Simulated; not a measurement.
# Band structure of honeycomb SiC monolayer in an electric field

Honeycomb SiC monolayer, with a = 3.091 Å in the plane. Calculated with the PBE functional (a plane-wave cutoff of 420 eV and 18 × 18 × 1 k-points). The field stands at right angles to the layer. Each panel has its zero at its own valence-band top.

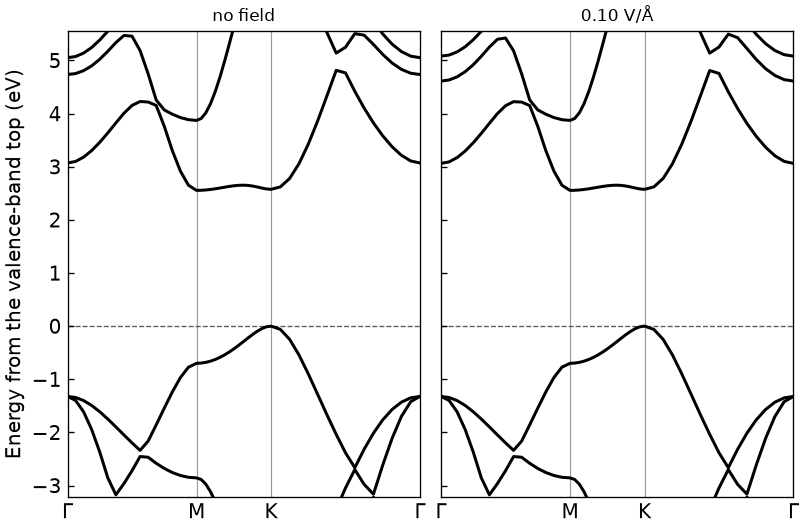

```
   field  gap on the path (eV)  smallest vertical gap (eV)  valence top  conduction bottom
no field                  2.55                        2.57            K                  M
0.10 V/Å                  2.55                        2.57            K                  M
```

The gap on this path changes by less than 0.01 eV. Gaps from PBE tend to fall short of measured ones, often by a third or more.

Wall times of the underlying runs (PBE-D3(BJ), SiC, 2 atoms, k-mesh 18×18×1, cutoff 420 eV), all on 2 threads of Arm Neoverse V1, shared host:

| run | wall time |
| --- | --- |
| SCF, bands and DOS | 5.2 s |
| SCF and bands | 5.6 s |
